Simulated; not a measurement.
```xyz
8
charge -1, multiplicity 1
B     0.4958    0.7840    0.6479
Al   -0.9089    0.6365   -0.8082
C     0.4773   -0.6815    0.5776
H    -2.2949   -0.2067   -0.6685
H    -0.7030    1.0265   -2.3884
H     1.4673    1.4292    0.9591
H    -0.4210   -1.2916    0.4032
H     1.3487   -1.3304    0.7313
```

Describe the molecule in this file.

The species is CH₅AlB⁻. The point group is C1.

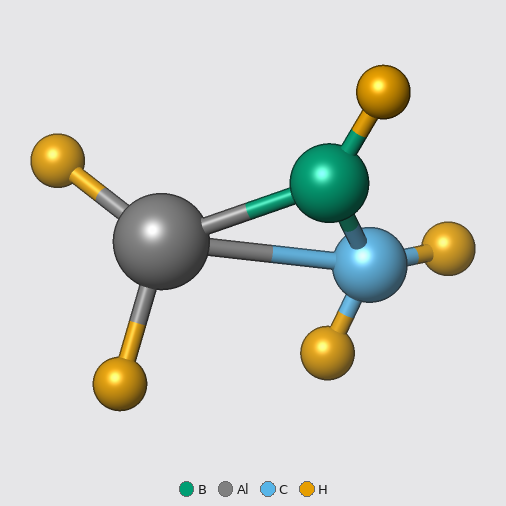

The picture comes from a calculation with the program.

Timing: the B3LYP-D4/def2-TZVPPD run behind this (8 atoms in its input) took 3.3 s of wall time on 2 threads of Arm Neoverse V1. The host was shared, and the program was a development build.
